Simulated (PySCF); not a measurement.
**SbSe₂⁺: singlet, from a bent start**

Aim: relax SbSe₂⁺ as a singlet from a hand-made bent geometry, check by its vibrations whether the end is a minimum, and collect its spectrum and constants.

Program: PySCF 2.14.0. Level of theory: PBE0, basis Sb def2-TZVP with ECP28, Se def2-TZVP, scalar-relativistic core potentials, no spin–orbit coupling, density fitting. These are calculated values, not measurements.

## 1. The system as given

3 atoms, charge 1, spin multiplicity 1.

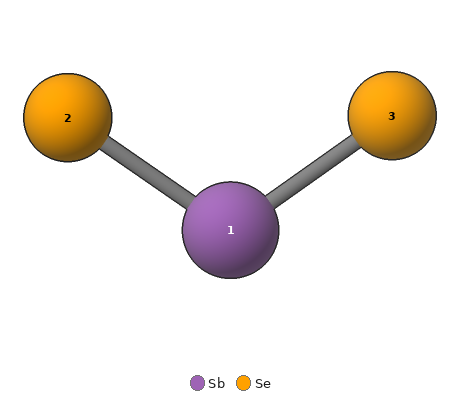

Start geometry, drawn with antimony purple, selenium orange; atoms are numbered from 1 in the order of the file.

```xyz
3
charge 1 multiplicity 1
Sb    0.0000    0.0000   -0.7681
Se    1.9266    0.0000    0.5810
Se   -1.9266    0.0000    0.5810
```

## 2. Bent start, singlet: relaxation

One driver script runs all steps and calls PySCF; scf.py shows how it sets up the SCF of each step. The optimiser is the driver's own. Before each start the driver seeks the lowest SCF state from one or more starting densities and follows internal instabilities, so scf.py alone need not reach the same state.

The program finds C2v symmetry in the start, which this walk keeps.

File scf.py:

```python
from pyscf import gto, scf, dft
mol = gto.M(atom='''
Sb     0.000000     0.000000    -0.768089
Se     1.926600    -0.000000     0.581011
Se    -1.926600     0.000000     0.581011''',
    basis={'Sb': 'def2-TZVP', 'Se': 'def2-TZVP'},
    ecp={'Sb': 'def2-TZVP'},
    charge=1, spin=0)
mf = dft.RKS(mol, xc='PBE0')
mf.grids.atom_grid = (50, 194)
aux = {'Sb': 'def2-universal-JKFIT', 'Se': 'def2-universal-JKFIT'}
mf = mf.density_fit(auxbasis=aux)
mf.kernel()
```

Steps of the walk:

```csv
step,energy (Eh),change (kJ/mol),largest symmetric gradient (Eh/bohr)
0,-5042.491634,0.00,0.02670
1,-5042.503374,-30.82,0.02505
2,-5042.514367,-59.68,0.01972
3,-5042.520929,-76.91,0.01437
4,-5042.524669,-86.73,0.01012
5,-5042.526075,-90.42,0.00263
6,-5042.526401,-91.28,0.00515
7,-5042.526510,-91.56,0.00038
8,-5042.526517,-91.58,0.00008
9,-5042.526518,-91.59,0.00000
```

The walk took 32 s on 4 threads, shared host.

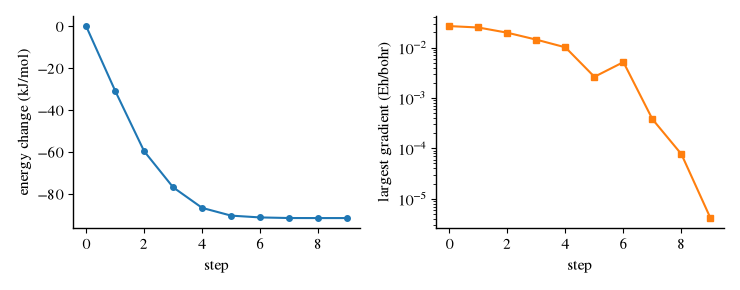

Energy and largest gradient along the walk.

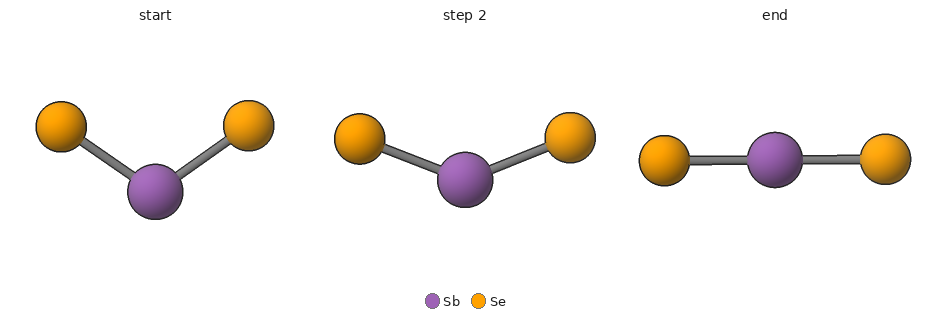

Start and end of the relaxation, with a step between.

After 9 steps and 91.6 kJ/mol it ends at D∞h: Sb–Se 2.271 Å (×2); Se–Sb–Se 180.0°.

## 3. Hessian and properties

The point is checked on the finer grid, and tightened if its gradient asks for it. The Hessian and the dipole derivatives come from central differences of analytic gradients, with steps of 0.01 bohr.

scf.py, as its differences from that of step 2:

```diff
@@ -3,3 +3,3 @@
-Sb     0.000000     0.000000    -0.768089
-Se     1.926600    -0.000000     0.581011
-Se    -1.926600     0.000000     0.581011''',
+Sb    -0.000000     0.000000     0.000000
+Se     2.270770     0.000000     0.000000
+Se    -2.270770    -0.000000    -0.000000''',
@@ -10 +10 @@
-mf.grids.atom_grid = (50, 194)
+mf.grids.atom_grid = (75, 302)
```

This SCF starts from the last density.

Log of the central SCF (cycles and frontier levels):

```text
init E= -5042.52646301642
  HOMO = -0.477487361131861  LUMO = -0.33542076776379  gap/eV = 3.86583
cycle= 1 E= -5042.52646301633  delta_E= 9e-11  |g|= 1.69e-05  |ddm|= 2.44e-05
  HOMO = -0.477486592844942  LUMO = -0.335420775379057  gap/eV = 3.86581
cycle= 2 E= -5042.52646301555  delta_E= 7.79e-10  |g|= 4.94e-05  |ddm|= 7.16e-05
  HOMO = -0.477486984320107  LUMO = -0.335420711163306  gap/eV = 3.86582
cycle= 3 E= -5042.52646301642  delta_E= -8.67e-10  |g|= 6.32e-06  |ddm|= 5.65e-05
  HOMO = -0.477487095313266  LUMO = -0.335420715100127  gap/eV = 3.86582
cycle= 4 E= -5042.52646301643  delta_E= -1.09e-11  |g|= 7.69e-07  |ddm|= 7.38e-06
  HOMO = -0.477487081991437  LUMO = -0.335420762299017  gap/eV = 3.86582
Extra cycle  E= -5042.52646301643  delta_E= -3.64e-12  |g|= 1.73e-06  |ddm|= 2.96e-06
converged SCF energy = -5042.52646301643
```

The whole step took 26 s.

Geometry: D∞h; Sb–Se 2.271 Å (×2); Se–Sb–Se 180.0°.

Modes, for the most abundant isotopes:

```
symmetry  ω (cm⁻¹)  IR (km/mol)  μ (u)     type
      πu        59          0.8  99.03     bend
     σg+       278          0.0  79.92  stretch
     σu+       422         17.3  99.03  stretch
```

Every mode is real; the point is a minimum.

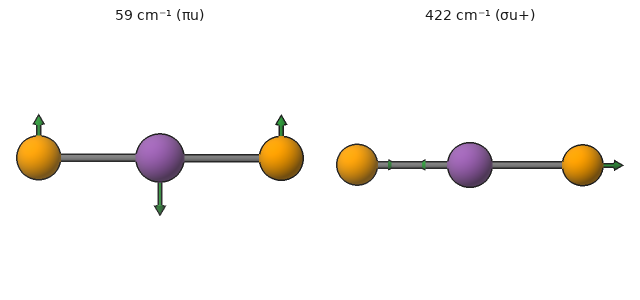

How the atoms move in 2 of the modes.

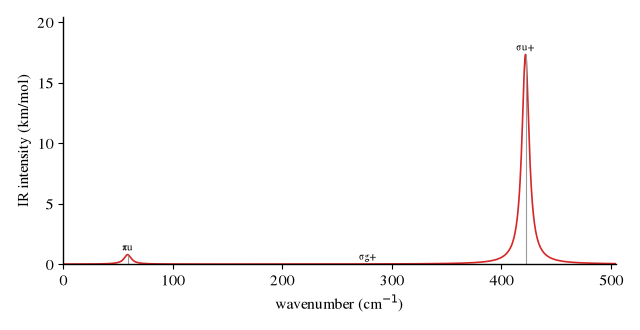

The harmonic infrared spectrum (widths in cm⁻¹). Lines are broadened to a width of 8 cm⁻¹ (Lorentzian).

Constants and moments:

```
Dipole moment about the centre of mass                          : 0.00 D
Highest occupied level                                          : -12.99 eV
Lowest empty level                                              : -9.13 eV
Rotational constants                                            : 0.02045 cm⁻¹
Zero-point energy                                               : 4.9 kJ/mol
Principal polarisabilities                                      : 51.0, 51.0, 159.8 bohr³
Principal traceless quadrupole moments about the centre of mass : -10.33, -10.33, 20.65 D Å
Entropy at 298.15 K and 1 bar                                   : 306.2 J/(mol K)
Heat capacity Cp at 298.15 K                                    : 58.7 J/(mol K)
Enthalpy at 298.15 K above 0 K                                  : 14.90 kJ/mol
Rotational symmetry number                                      : 2
```

Populations by atom (charges in e):

```tsv
atom	Mulliken	Löwdin	polar tensor	Mayer order to Sb1
Sb1	0.83	0.44	0.91	–
Se2,3	0.09	0.28	0.04	2.06
```

Mulliken populations on Sb1 (outside its core potential): s 3.48, p 8.36, d 10.28, f 0.05.

## 4. Outcome

| quantity | value |
| --- | --- |
| minimum | singlet, D∞h |
| geometry | Sb–Se 2.271 Å (×2); Se–Sb–Se 180.0° |
| wavenumbers (cm⁻¹) | 59 (πu), 278 (σg+), 422 (σu+) |
| dipole moment (centre of mass) | 0.00 D |
| highest occupied, lowest empty level | -12.99, -9.13 eV |
| polar-tensor charge of Sb1 | +0.91 e |
| zero-point energy | 4.9 kJ/mol |
| entropy at 298.15 K | 306.2 J/(mol K) |

**Reading.** From C2v at the start the molecule goes to a D∞h minimum. In the infrared the band at 422 cm⁻¹ (σu+, stretch) leads. Only this shape and spin were tried, so other structures or states may lie lower. Take wavenumbers under 90 cm⁻¹ as rough. Spin–orbit coupling is left out.

The search up to here took 59 s.
